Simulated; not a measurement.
**Run report: BH2O, molecular dynamics (part 1 of 4)**

- system: BH2O, multiplicity 2
- method: UKS PBE-D4/def2-SVP

It belongs to a series of runs on one base structure; here: dynamics from the start. Figures and captions count atoms from 1; the log counts them from 0 in places.

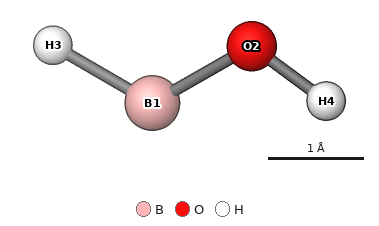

Figure 1. The starting structure (ball-and-stick view, seen at a tilt; atoms are numbered from 1 in the order of the input). Bond lengths as drawn: B–H 1.22 Å, B–O 1.34 Å and H–O 0.98 Å.

Input file:
```yaml
crystal:
  periodic: [false, false, false]
  atoms:
    - { symbol: B, position_ang: [0.000456, -0.485655, 0.390354] }
    - { symbol: O, position_ang: [0.114188, 0.550506, -0.455467] }
    - { symbol: H, position_ang: [-1.076364, -1.042806, 0.545675] }
    - { symbol: H, position_ang: [1.017221, 0.917755, -0.500862] }
magnetization:
  spin_polarized: true
  initial_magnetization: 1
basis:
  gaussian: { orbitals: def2-SVP }
hamiltonian:
  xc: pbe
  dispersion: d4
md:
  timestep: 1.0
  n_steps: 250
  ensemble: nvt_nose_hoover
  temperature: 500.0
  initial_velocities: maxwell_boltzmann
  seed: 605821
```

Hardware: 1 thread of AMD EPYC (Zen 3), 128 GiB of memory available, shared host.

Launched with:
```bash
dft run input.yaml --threads 1 --pin off --max-ram 2048MiB --backend cpu --events-out ev --progress --plain --runs-dir out
```

Output:
```
Engine: dft, x86_64-unknown-linux-gnu
Functional definition: PBE
  parameter kappa = 0.804
  parameter beta = 0.06672455060314922
  exchange = pbe_x(kappa = kappa, mu = beta*pi^2/3)
  correlation = pbe_c(beta = beta)
413 factors; their error is unknown
mean field evaluation 1: about -2745.4755 eV, gradient 3.2e1 eV
mean field evaluation 2: about -2727.1634 eV, gradient 7.5e1 eV
mean field evaluation 4: about -2749.1890 eV, gradient 2.2e0 eV
mean field evaluation 8: about -2749.2047 eV, gradient 1.7e-2 eV
mean field -2749.20475029 eV, -101.0314110951 hartree, gradient 1.3e-5 eV, S^2 0.751808; 0 other end points of the search recorded, 0 dependent functions left out
the calculation of the forces begins
reference -2749.20477528 eV, -101.0314120137 hartree; 8, 7 occupied and 30, 31 virtual orbitals, 413 factors
md step     0: t =     0.00 fs  T =   500.0 K  F+E_penalty+E_count = -2749.23137987 eV  E_kin = 0.129260 eV  conserved = -2749.10211987 eV  (26 SCF iters)
these checks for a lower state are left out or cut short: starts, cluster_reference, orbital_swaps, neighbouring_geometries, increment
413 factors; their error is unknown
mean field evaluation 16: about -2749.1973 eV, gradient 1.2e0 eV
mean field -2749.19456113 eV, -101.0310366505 hartree, gradient 8.4e-5 eV, S^2 0.751793; 0 other end points of the search recorded, 0 dependent functions left out
the calculation of the forces begins
reference -2749.19458613 eV, -101.0310375692 hartree; 8, 7 occupied and 30, 31 virtual orbitals, 413 factors
md step     1: t =     1.00 fs  T =   464.7 K  F+E_penalty+E_count = -2749.22115810 eV  E_kin = 0.120133 eV  conserved = -2749.10102485 eV  (23 SCF iters, 3 dispersion substeps)
[... from here on the SCF iterations and repeated set-up lines of each step are left out, up to the last step ...]
md step     2: t =     2.00 fs  T =   408.2 K  F+E_penalty+E_count = -2749.20527325 eV  E_kin = 0.105524 eV  conserved = -2749.09975161 eV  (23 SCF iters, 3 dispersion substeps)
md step     3: t =     3.00 fs  T =   386.0 K  F+E_penalty+E_count = -2749.20053667 eV  E_kin = 0.099798 eV  conserved = -2749.10074648 eV  (26 SCF iters, 3 dispersion substeps)
md step     4: t =     4.00 fs  T =   357.9 K  F+E_penalty+E_count = -2749.19422453 eV  E_kin = 0.092523 eV  conserved = -2749.10171822 eV  (26 SCF iters, 3 dispersion substeps)
md step     5: t =     5.00 fs  T =   278.7 K  F+E_penalty+E_count = -2749.17292289 eV  E_kin = 0.072040 eV  conserved = -2749.10091267 eV  (26 SCF iters, 3 dispersion substeps)
md step     6: t =     6.00 fs  T =   185.5 K  F+E_penalty+E_count = -2749.14772101 eV  E_kin = 0.047946 eV  conserved = -2749.09981877 eV  (27 SCF iters, 3 dispersion substeps)
md step     7: t =     7.00 fs  T =   135.0 K  F+E_penalty+E_count = -2749.13474286 eV  E_kin = 0.034910 eV  conserved = -2749.09989233 eV  (27 SCF iters, 3 dispersion substeps)
md step     8: t =     8.00 fs  T =   123.7 K  F+E_penalty+E_count = -2749.13289689 eV  E_kin = 0.031978 eV  conserved = -2749.10099560 eV  (27 SCF iters, 3 dispersion substeps)
md step     9: t =     9.00 fs  T =    96.9 K  F+E_penalty+E_count = -2749.12636622 eV  E_kin = 0.025042 eV  conserved = -2749.10141947 eV  (27 SCF iters, 3 dispersion substeps)
md step    10: t =    10.00 fs  T =    40.6 K  F+E_penalty+E_count = -2749.11039538 eV  E_kin = 0.010497 eV  conserved = -2749.10000818 eV  (27 SCF iters, 3 dispersion substeps)
md step    11: t =    11.00 fs  T =    22.3 K  F+E_penalty+E_count = -2749.10495741 eV  E_kin = 0.005757 eV  conserved = -2749.09931793 eV  (28 SCF iters, 3 dispersion substeps)
md step    12: t =    12.00 fs  T =    71.0 K  F+E_penalty+E_count = -2749.11911045 eV  E_kin = 0.018344 eV  conserved = -2749.10089913 eV  (27 SCF iters, 3 dispersion substeps)
md step    13: t =    13.00 fs  T =   115.8 K  F+E_penalty+E_count = -2749.13137843 eV  E_kin = 0.029932 eV  conserved = -2749.10161229 eV  (27 SCF iters, 3 dispersion substeps)
md step    14: t =    14.00 fs  T =   117.1 K  F+E_penalty+E_count = -2749.13058006 eV  E_kin = 0.030269 eV  conserved = -2749.10052286 eV  (27 SCF iters, 3 dispersion substeps)
md step    15: t =    15.00 fs  T =   124.3 K  F+E_penalty+E_count = -2749.13144576 eV  E_kin = 0.032127 eV  conserved = -2749.09958382 eV  (27 SCF iters, 3 dispersion substeps)
md step    16: t =    16.00 fs  T =   185.9 K  F+E_penalty+E_count = -2749.14775251 eV  E_kin = 0.048047 eV  conserved = -2749.10004430 eV  (27 SCF iters, 3 dispersion substeps)
md step    17: t =    17.00 fs  T =   277.6 K  F+E_penalty+E_count = -2749.17267116 eV  E_kin = 0.071776 eV  conserved = -2749.10135155 eV  (25 SCF iters, 3 dispersion substeps)
md step    18: t =    18.00 fs  T =   334.3 K  F+E_penalty+E_count = -2749.18740304 eV  E_kin = 0.086429 eV  conserved = -2749.10159338 eV  (24 SCF iters, 3 dispersion substeps)
md step    19: t =    19.00 fs  T =   346.8 K  F+E_penalty+E_count = -2749.18906636 eV  E_kin = 0.089660 eV  conserved = -2749.10021350 eV  (25 SCF iters, 3 dispersion substeps)
md step    20: t =    20.00 fs  T =   375.7 K  F+E_penalty+E_count = -2749.19613710 eV  E_kin = 0.097123 eV  conserved = -2749.10002685 eV  (24 SCF iters, 3 dispersion substeps)
md step    21: t =    21.00 fs  T =   428.6 K  F+E_penalty+E_count = -2749.21104401 eV  E_kin = 0.110791 eV  conserved = -2749.10149917 eV  (24 SCF iters, 3 dispersion substeps)
md step    22: t =    22.00 fs  T =   441.5 K  F+E_penalty+E_count = -2749.21433315 eV  E_kin = 0.114139 eV  conserved = -2749.10169759 eV  (24 SCF iters, 3 dispersion substeps)
md step    23: t =    23.00 fs  T =   403.0 K  F+E_penalty+E_count = -2749.20295602 eV  E_kin = 0.104172 eV  conserved = -2749.10054029 eV  (23 SCF iters, 3 dispersion substeps)
md step    24: t =    24.00 fs  T =   370.4 K  F+E_penalty+E_count = -2749.19365028 eV  E_kin = 0.095766 eV  conserved = -2749.09987607 eV  (24 SCF iters, 3 dispersion substeps)
md step    25: t =    25.00 fs  T =   379.5 K  F+E_penalty+E_count = -2749.19641556 eV  E_kin = 0.098099 eV  conserved = -2749.10054244 eV  (23 SCF iters, 3 dispersion substeps)
md step    26: t =    26.00 fs  T =   393.8 K  F+E_penalty+E_count = -2749.20108176 eV  E_kin = 0.101799 eV  conserved = -2749.10175600 eV  (24 SCF iters, 3 dispersion substeps)
md step    27: t =    27.00 fs  T =   352.1 K  F+E_penalty+E_count = -2749.18992495 eV  E_kin = 0.091035 eV  conserved = -2749.10160585 eV  (24 SCF iters, 3 dispersion substeps)
md step    28: t =    28.00 fs  T =   265.5 K  F+E_penalty+E_count = -2749.16558575 eV  E_kin = 0.068642 eV  conserved = -2749.09986639 eV  (23 SCF iters, 3 dispersion substeps)
md step    29: t =    29.00 fs  T =   213.2 K  F+E_penalty+E_count = -2749.15168971 eV  E_kin = 0.055110 eV  conserved = -2749.09966843 eV  (23 SCF iters, 3 dispersion substeps)
md step    30: t =    30.00 fs  T =   205.8 K  F+E_penalty+E_count = -2749.15114783 eV  E_kin = 0.053203 eV  conserved = -2749.10118560 eV  (25 SCF iters, 3 dispersion substeps)
md step    31: t =    31.00 fs  T =   176.6 K  F+E_penalty+E_count = -2749.14358623 eV  E_kin = 0.045649 eV  conserved = -2749.10132293 eV  (25 SCF iters, 3 dispersion substeps)
md step    32: t =    32.00 fs  T =   114.0 K  F+E_penalty+E_count = -2749.12612396 eV  E_kin = 0.029460 eV  conserved = -2749.10016473 eV  (25 SCF iters, 3 dispersion substeps)
md step    33: t =    33.00 fs  T =    73.5 K  F+E_penalty+E_count = -2749.11501689 eV  E_kin = 0.019002 eV  conserved = -2749.09959396 eV  (25 SCF iters, 3 dispersion substeps)
md step    34: t =    34.00 fs  T =    84.9 K  F+E_penalty+E_count = -2749.11865501 eV  E_kin = 0.021948 eV  conserved = -2749.10035544 eV  (25 SCF iters, 3 dispersion substeps)
md step    35: t =    35.00 fs  T =   109.0 K  F+E_penalty+E_count = -2749.12587175 eV  E_kin = 0.028187 eV  conserved = -2749.10142370 eV  (25 SCF iters, 3 dispersion substeps)
md step    36: t =    36.00 fs  T =    97.6 K  F+E_penalty+E_count = -2749.12223320 eV  E_kin = 0.025241 eV  conserved = -2749.10083172 eV  (25 SCF iters, 3 dispersion substeps)
md step    37: t =    37.00 fs  T =    84.7 K  F+E_penalty+E_count = -2749.11724854 eV  E_kin = 0.021900 eV  conserved = -2749.09928141 eV  (25 SCF iters, 3 dispersion substeps)
md step    38: t =    38.00 fs  T =   137.9 K  F+E_penalty+E_count = -2749.13166575 eV  E_kin = 0.035649 eV  conserved = -2749.10006828 eV  (25 SCF iters, 3 dispersion substeps)
md step    39: t =    39.00 fs  T =   221.8 K  F+E_penalty+E_count = -2749.15480039 eV  E_kin = 0.057338 eV  conserved = -2749.10171225 eV  (25 SCF iters, 3 dispersion substeps)
md step    40: t =    40.00 fs  T =   258.0 K  F+E_penalty+E_count = -2749.16346959 eV  E_kin = 0.066696 eV  conserved = -2749.10129774 eV  (26 SCF iters, 3 dispersion substeps)
md step    41: t =    41.00 fs  T =   259.8 K  F+E_penalty+E_count = -2749.16229545 eV  E_kin = 0.067163 eV  conserved = -2749.09995874 eV  (25 SCF iters, 3 dispersion substeps)
md step    42: t =    42.00 fs  T =   294.6 K  F+E_penalty+E_count = -2749.17065018 eV  E_kin = 0.076148 eV  conserved = -2749.09966016 eV  (25 SCF iters, 3 dispersion substeps)
md step    43: t =    43.00 fs  T =   378.5 K  F+E_penalty+E_count = -2749.19304552 eV  E_kin = 0.097849 eV  conserved = -2749.10076656 eV  (25 SCF iters, 3 dispersion substeps)
md step    44: t =    44.00 fs  T =   453.4 K  F+E_penalty+E_count = -2749.21298986 eV  E_kin = 0.117225 eV  conserved = -2749.10185201 eV  (27 SCF iters, 3 dispersion substeps)
md step    45: t =    45.00 fs  T =   466.3 K  F+E_penalty+E_count = -2749.21496836 eV  E_kin = 0.120545 eV  conserved = -2749.10108596 eV  (26 SCF iters, 3 dispersion substeps)
md step    46: t =    46.00 fs  T =   451.3 K  F+E_penalty+E_count = -2749.20927652 eV  E_kin = 0.116681 eV  conserved = -2749.09983708 eV  (26 SCF iters, 3 dispersion substeps)
md step    47: t =    47.00 fs  T =   460.8 K  F+E_penalty+E_count = -2749.21206965 eV  E_kin = 0.119125 eV  conserved = -2749.10076538 eV  (26 SCF iters, 3 dispersion substeps)
md step    48: t =    48.00 fs  T =   457.3 K  F+E_penalty+E_count = -2749.21161517 eV  E_kin = 0.118234 eV  conserved = -2749.10179061 eV  (26 SCF iters, 3 dispersion substeps)
md step    49: t =    49.00 fs  T =   394.8 K  F+E_penalty+E_count = -2749.19407505 eV  E_kin = 0.102058 eV  conserved = -2749.10097741 eV  (26 SCF iters, 3 dispersion substeps)
md step    50: t =    50.00 fs  T =   310.6 K  F+E_penalty+E_count = -2749.17068393 eV  E_kin = 0.080296 eV  conserved = -2749.09981006 eV  (26 SCF iters, 3 dispersion substeps)
md step    51: t =    51.00 fs  T =   265.3 K  F+E_penalty+E_count = -2749.15863593 eV  E_kin = 0.068589 eV  conserved = -2749.09985303 eV  (26 SCF iters, 3 dispersion substeps)
md step    52: t =    52.00 fs  T =   256.5 K  F+E_penalty+E_count = -2749.15721005 eV  E_kin = 0.066317 eV  conserved = -2749.10105510 eV  (27 SCF iters, 3 dispersion substeps)
md step    53: t =    53.00 fs  T =   222.1 K  F+E_penalty+E_count = -2749.14867330 eV  E_kin = 0.057428 eV  conserved = -2749.10174169 eV  (27 SCF iters, 3 dispersion substeps)
md step    54: t =    54.00 fs  T =   133.6 K  F+E_penalty+E_count = -2749.12413641 eV  E_kin = 0.034546 eV  conserved = -2749.10034134 eV  (27 SCF iters, 3 dispersion substeps)
md step    55: t =    55.00 fs  T =    61.0 K  F+E_penalty+E_count = -2749.10386598 eV  E_kin = 0.015773 eV  conserved = -2749.09898806 eV  (27 SCF iters, 3 dispersion substeps)
md step    56: t =    56.00 fs  T =    65.8 K  F+E_penalty+E_count = -2749.10626239 eV  E_kin = 0.017014 eV  conserved = -2749.10023996 eV  (26 SCF iters, 3 dispersion substeps)
md step    57: t =    57.00 fs  T =    94.7 K  F+E_penalty+E_count = -2749.11474606 eV  E_kin = 0.024484 eV  conserved = -2749.10138112 eV  (27 SCF iters, 3 dispersion substeps)
md step    58: t =    58.00 fs  T =    89.1 K  F+E_penalty+E_count = -2749.11236870 eV  E_kin = 0.023030 eV  conserved = -2749.10060754 eV  (27 SCF iters, 3 dispersion substeps)
md step    59: t =    59.00 fs  T =    80.2 K  F+E_penalty+E_count = -2749.10888661 eV  E_kin = 0.020739 eV  conserved = -2749.09955940 eV  (27 SCF iters, 3 dispersion substeps)
md step    60: t =    60.00 fs  T =   121.4 K  F+E_penalty+E_count = -2749.11950349 eV  E_kin = 0.031374 eV  conserved = -2749.09971663 eV  (26 SCF iters, 3 dispersion substeps)
md step    61: t =    61.00 fs  T =   204.3 K  F+E_penalty+E_count = -2749.14185133 eV  E_kin = 0.052808 eV  conserved = -2749.10092162 eV  (25 SCF iters, 3 dispersion substeps)
md step    62: t =    62.00 fs  T =   267.8 K  F+E_penalty+E_count = -2749.15837267 eV  E_kin = 0.069230 eV  conserved = -2749.10145243 eV  (24 SCF iters, 3 dispersion substeps)
md step    63: t =    63.00 fs  T =   289.9 K  F+E_penalty+E_count = -2749.16219650 eV  E_kin = 0.074933 eV  conserved = -2749.10009155 eV  (24 SCF iters, 3 dispersion substeps)
md step    64: t =    64.00 fs  T =   331.6 K  F+E_penalty+E_count = -2749.17175886 eV  E_kin = 0.085732 eV  conserved = -2749.09944366 eV  (24 SCF iters, 3 dispersion substeps)
md step    65: t =    65.00 fs  T =   417.6 K  F+E_penalty+E_count = -2749.19499057 eV  E_kin = 0.107946 eV  conserved = -2749.10118094 eV  (25 SCF iters, 3 dispersion substeps)
md step    66: t =    66.00 fs  T =   470.9 K  F+E_penalty+E_count = -2749.20870883 eV  E_kin = 0.121745 eV  conserved = -2749.10196180 eV  (24 SCF iters, 3 dispersion substeps)
md step    67: t =    67.00 fs  T =   451.4 K  F+E_penalty+E_count = -2749.20153986 eV  E_kin = 0.116689 eV  conserved = -2749.10075080 eV  (23 SCF iters, 3 dispersion substeps)
md step    68: t =    68.00 fs  T =   416.6 K  F+E_penalty+E_count = -2749.19056905 eV  E_kin = 0.107697 eV  conserved = -2749.09962820 eV  (26 SCF iters, 3 dispersion substeps)
md step    69: t =    69.00 fs  T =   426.3 K  F+E_penalty+E_count = -2749.19258601 eV  E_kin = 0.110194 eV  conserved = -2749.09998683 eV  (24 SCF iters, 3 dispersion substeps)
md step    70: t =    70.00 fs  T =   460.9 K  F+E_penalty+E_count = -2749.20204067 eV  E_kin = 0.119146 eV  conserved = -2749.10138179 eV  (24 SCF iters, 3 dispersion substeps)
md step    71: t =    71.00 fs  T =   448.9 K  F+E_penalty+E_count = -2749.19834639 eV  E_kin = 0.116058 eV  conserved = -2749.10169777 eV  (23 SCF iters, 3 dispersion substeps)
md step    72: t =    72.00 fs  T =   377.9 K  F+E_penalty+E_count = -2749.17738469 eV  E_kin = 0.097693 eV  conserved = -2749.09994671 eV  (24 SCF iters, 3 dispersion substeps)
md step    73: t =    73.00 fs  T =   325.4 K  F+E_penalty+E_count = -2749.16256262 eV  E_kin = 0.084113 eV  conserved = -2749.09943191 eV  (24 SCF iters, 3 dispersion substeps)
md step    74: t =    74.00 fs  T =   314.7 K  F+E_penalty+E_count = -2749.16080104 eV  E_kin = 0.081366 eV  conserved = -2749.10108964 eV  (26 SCF iters, 3 dispersion substeps)
md step    75: t =    75.00 fs  T =   276.3 K  F+E_penalty+E_count = -2749.15044805 eV  E_kin = 0.071428 eV  conserved = -2749.10130545 eV  (26 SCF iters, 3 dispersion substeps)
md step    76: t =    76.00 fs  T =   195.6 K  F+E_penalty+E_count = -2749.12768332 eV  E_kin = 0.050557 eV  conserved = -2749.09992357 eV  (26 SCF iters, 3 dispersion substeps)
md step    77: t =    77.00 fs  T =   139.0 K  F+E_penalty+E_count = -2749.11196018 eV  E_kin = 0.035945 eV  conserved = -2749.09918176 eV  (26 SCF iters, 3 dispersion substeps)
md step    78: t =    78.00 fs  T =   146.1 K  F+E_penalty+E_count = -2749.11432053 eV  E_kin = 0.037778 eV  conserved = -2749.10003234 eV  (27 SCF iters, 3 dispersion substeps)
md step    79: t =    79.00 fs  T =   172.0 K  F+E_penalty+E_count = -2749.12205295 eV  E_kin = 0.044457 eV  conserved = -2749.10145388 eV  (27 SCF iters, 3 dispersion substeps)
md step    80: t =    80.00 fs  T =   147.4 K  F+E_penalty+E_count = -2749.11499233 eV  E_kin = 0.038099 eV  conserved = -2749.10112874 eV  (25 SCF iters, 3 dispersion substeps)
md step    81: t =    81.00 fs  T =    93.7 K  F+E_penalty+E_count = -2749.09881540 eV  E_kin = 0.024228 eV  conserved = -2749.09911372 eV  (26 SCF iters, 3 dispersion substeps)
md step    82: t =    82.00 fs  T =   102.3 K  F+E_penalty+E_count = -2749.10094395 eV  E_kin = 0.026435 eV  conserved = -2749.09927827 eV  (27 SCF iters, 3 dispersion substeps)
md step    83: t =    83.00 fs  T =   168.1 K  F+E_penalty+E_count = -2749.11949421 eV  E_kin = 0.043469 eV  conserved = -2749.10113668 eV  (27 SCF iters, 3 dispersion substeps)
md step    84: t =    84.00 fs  T =   205.9 K  F+E_penalty+E_count = -2749.12877305 eV  E_kin = 0.053233 eV  conserved = -2749.10113373 eV  (27 SCF iters, 3 dispersion substeps)
md step    85: t =    85.00 fs  T =   206.5 K  F+E_penalty+E_count = -2749.12708067 eV  E_kin = 0.053381 eV  conserved = -2749.09983515 eV  (27 SCF iters, 3 dispersion substeps)
md step    86: t =    86.00 fs  T =   232.7 K  F+E_penalty+E_count = -2749.13274253 eV  E_kin = 0.060163 eV  conserved = -2749.09930209 eV  (26 SCF iters, 3 dispersion substeps)
md step    87: t =    87.00 fs  T =   313.7 K  F+E_penalty+E_count = -2749.15382102 eV  E_kin = 0.081106 eV  conserved = -2749.10017936 eV  (27 SCF iters, 3 dispersion substeps)
md step    88: t =    88.00 fs  T =   403.5 K  F+E_penalty+E_count = -2749.17724340 eV  E_kin = 0.104322 eV  conserved = -2749.10137351 eV  (26 SCF iters, 3 dispersion substeps)
md step    89: t =    89.00 fs  T =   443.9 K  F+E_penalty+E_count = -2749.18599041 eV  E_kin = 0.114770 eV  conserved = -2749.10085083 eV  (25 SCF iters, 3 dispersion substeps)
md step    90: t =    90.00 fs  T =   461.3 K  F+E_penalty+E_count = -2749.18758278 eV  E_kin = 0.119258 eV  conserved = -2749.09922361 eV  (26 SCF iters, 3 dispersion substeps)
md step    91: t =    91.00 fs  T =   523.0 K  F+E_penalty+E_count = -2749.20293659 eV  E_kin = 0.135196 eV  conserved = -2749.10002994 eV  (26 SCF iters, 3 dispersion substeps)
md step    92: t =    92.00 fs  T =   591.9 K  F+E_penalty+E_count = -2749.22105387 eV  E_kin = 0.153024 eV  conserved = -2749.10190156 eV  (26 SCF iters, 3 dispersion substeps)
md step    93: t =    93.00 fs  T =   581.7 K  F+E_penalty+E_count = -2749.21635918 eV  E_kin = 0.150386 eV  conserved = -2749.10151597 eV  (26 SCF iters, 3 dispersion substeps)
md step    94: t =    94.00 fs  T =   505.8 K  F+E_penalty+E_count = -2749.19357403 eV  E_kin = 0.130764 eV  conserved = -2749.09990720 eV  (27 SCF iters, 3 dispersion substeps)
md step    95: t =    95.00 fs  T =   446.5 K  F+E_penalty+E_count = -2749.17624390 eV  E_kin = 0.115421 eV  conserved = -2749.09928887 eV  (26 SCF iters, 3 dispersion substeps)
md step    96: t =    96.00 fs  T =   437.1 K  F+E_penalty+E_count = -2749.17358447 eV  E_kin = 0.112999 eV  conserved = -2749.10033041 eV  (26 SCF iters, 3 dispersion substeps)
md step    97: t =    97.00 fs  T =   421.6 K  F+E_penalty+E_count = -2749.16968478 eV  E_kin = 0.108991 eV  conserved = -2749.10169183 eV  (27 SCF iters, 3 dispersion substeps)
md step    98: t =    98.00 fs  T =   334.3 K  F+E_penalty+E_count = -2749.14516065 eV  E_kin = 0.086425 eV  conserved = -2749.10084759 eV  (27 SCF iters, 3 dispersion substeps)
md step    99: t =    99.00 fs  T =   219.0 K  F+E_penalty+E_count = -2749.11241605 eV  E_kin = 0.056629 eV  conserved = -2749.09872365 eV  (27 SCF iters, 3 dispersion substeps)
md step   100: t =   100.00 fs  T =   168.7 K  F+E_penalty+E_count = -2749.09963866 eV  E_kin = 0.043617 eV  conserved = -2749.09954395 eV  (27 SCF iters, 3 dispersion substeps)
md step   101: t =   101.00 fs  T =   152.7 K  F+E_penalty+E_count = -2749.09665158 eV  E_kin = 0.039484 eV  conserved = -2749.10118427 eV  (26 SCF iters, 3 dispersion substeps)
md step   102: t =   102.00 fs  T =    95.4 K  F+E_penalty+E_count = -2749.08058884 eV  E_kin = 0.024657 eV  conserved = -2749.10033740 eV  (27 SCF iters, 3 dispersion substeps)
md step   103: t =   103.00 fs  T =    28.9 K  F+E_penalty+E_count = -2749.06167057 eV  E_kin = 0.007482 eV  conserved = -2749.09879234 eV  (27 SCF iters, 3 dispersion substeps)
md step   104: t =   104.00 fs  T =    30.9 K  F+E_penalty+E_count = -2749.06206655 eV  E_kin = 0.007994 eV  conserved = -2749.09877382 eV  (22 SCF iters, 3 dispersion substeps)
md step   105: t =   105.00 fs  T =   103.2 K  F+E_penalty+E_count = -2749.08210365 eV  E_kin = 0.026670 eV  conserved = -2749.10035783 eV  (25 SCF iters, 3 dispersion substeps)
md step   106: t =   106.00 fs  T =   165.2 K  F+E_penalty+E_count = -2749.09872873 eV  E_kin = 0.042715 eV  conserved = -2749.10139076 eV  (25 SCF iters, 3 dispersion substeps)
md step   107: t =   107.00 fs  T =   173.6 K  F+E_penalty+E_count = -2749.09859495 eV  E_kin = 0.044877 eV  conserved = -2749.09967666 eV  (25 SCF iters, 3 dispersion substeps)
md step   108: t =   108.00 fs  T =   209.6 K  F+E_penalty+E_count = -2749.10584377 eV  E_kin = 0.054188 eV  conserved = -2749.09828220 eV  (25 SCF iters, 3 dispersion substeps)
md step   109: t =   109.00 fs  T =   331.4 K  F+E_penalty+E_count = -2749.13849516 eV  E_kin = 0.085681 eV  conserved = -2749.10039447 eV  (25 SCF iters, 3 dispersion substeps)
```

Time and hardware: the PBE-D4/def2-SVP dynamics run behind this (4 atoms in its input) took 2.6 min (wall time) on one thread of AMD EPYC 7R43 (Zen 3). The machine was shared with other jobs. The program was a development build.
